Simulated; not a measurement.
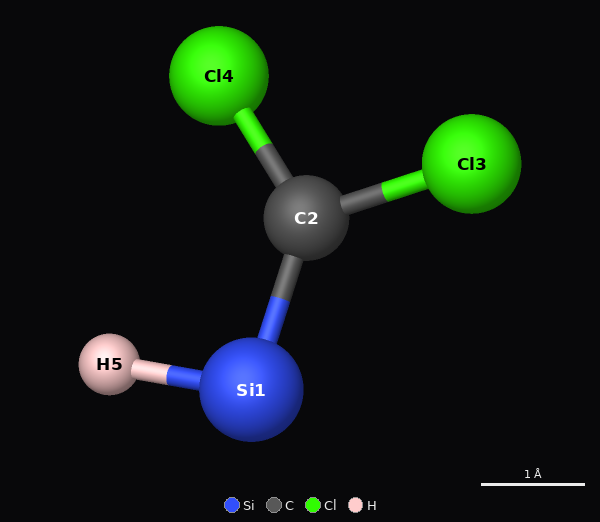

Orthographic view with a scale bar. The species has charge −1 and is a spin singlet. Computed geometry: PBE0-D4/def2-TZVPD optimisation. No frequency run is at hand to confirm it as a minimum.

Give an XYZ file in the frame of the picture: x to the right, y up, z towards the viewer, origin at the mean of the atomic positions.

```xyz
5
CHCl2Si
Si  -0.20  -1.43   0.28
C    0.34   0.24   0.08
Cl   1.95   0.76   0.61
Cl  -0.51   1.62  -0.62
H   -1.58  -1.19  -0.35
```

Time and hardware: the PBE0-D4/def2-TZVPD relaxation behind this (5 atoms in its input) took 44 s of wall time on 2 threads of Arm Neoverse V1. The host was shared, so the time is rough. The program was a development build.
